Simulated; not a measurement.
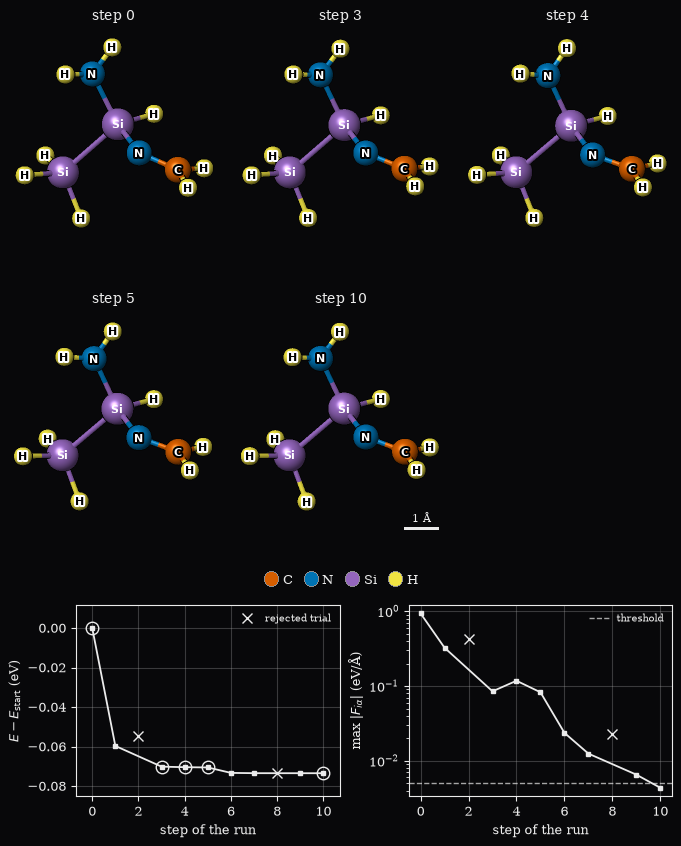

Frames of a relaxation of CH$_{8}$N$_{2}$Si$_{2}$, marked on the history of the run. A ball-and-stick model, seen at a tilt.

The start comes from PBE-D4/def2-SVP.

The calculation used RKS PBE0-D4/def2-TZVP.

Input
```yaml
crystal:
  periodic: [false, false, false]
  atoms:
    - {symbol: C, position_ang: [-1.424964, 0.453372, 1.994043]}
    - {symbol: N, position_ang: [-0.377674, 0.018620, 1.415273]}
    - {symbol: Si, position_ang: [-0.244237, -0.432473, -0.300773]}
    - {symbol: N, position_ang: [0.519441, -1.974700, -0.558904]}
    - {symbol: Si, position_ang: [1.139846, 1.225352, -1.231643]}
    - {symbol: H, position_ang: [-1.402054, 0.732196, 3.075745]}
    - {symbol: H, position_ang: [-2.423304, 0.589342, 1.496354]}
    - {symbol: H, position_ang: [-1.604370, -0.513186, -0.962740]}
    - {symbol: H, position_ang: [1.482418, -2.094967, -0.232659]}
    - {symbol: H, position_ang: [-0.022886, -2.822007, -0.366742]}
    - {symbol: H, position_ang: [2.534428, 1.095969, -0.674200]}
    - {symbol: H, position_ang: [1.215893, 1.082650, -2.729308]}
    - {symbol: H, position_ang: [0.627862, 2.605132, -0.909346]}
basis:
  gaussian: {orbitals: def2-TZVP}
hamiltonian: {xc: pbe0, dispersion: d4}
relax: {f_tol: 0.005, max_steps: 150}
```

Run as
```bash
dft run in.yaml --threads 4 --pin off --events-out ev --progress --plain --max-ram 10444MiB
```

Q: What happens along the run?

A: The energy falls by 0.074 eV in 8 accepted moves (10 points after the start). Largest force component: 0.93 eV/Å at the start, 0.0044 eV/Å at the end. The line search rejected the trial steps at points 2, 8 of the run, counted from 0. The atom that moves furthest after the best rigid fit is H7 (0.13 Å). Largest moves by element: H 0.13 Å, N 0.08 Å, Si 0.06 Å, C 0.05 Å. Some distances before and after: Si3–N4 1.740 → 1.712 Å, N2–Si3 1.779 → 1.752 Å, C1–H6 1.117 → 1.097 Å, Si3–H8 1.515 → 1.496 Å. Bond angles that change, for instance: Si3–N4–H9 118.0° → 120.3°, C1–N2–Si3 125.9° → 123.7°, N2–Si3–H8 111.6° → 109.4°. Cost: 46 s on 4 threads of Arm Neoverse V1, on a shared host. From step 0 to 3: H7 moves most (0.08 Å), energy −0.070 eV. From step 3 to 4: H7 moves most (0.10 Å), energy 0.000 eV. From step 4 to 5: H9 moves most (0.12 Å), energy 0.000 eV. From step 5 to 10: H9 moves most (0.08 Å), energy −0.003 eV.

```
step  E − E(0), eV  largest force component, eV/Å      note
   0        0.0000                         0.9342          
   1       -0.0597                         0.3247          
   2       -0.0548                         0.4217  rejected
   3       -0.0702                         0.0850          
   4       -0.0704                         0.1177          
   5       -0.0706                         0.0825          
   6       -0.0733                         0.0237          
   7       -0.0735                         0.0125          
   8       -0.0735                         0.0228  rejected
   9       -0.0735                         0.0065          
  10       -0.0735                         0.0044
```
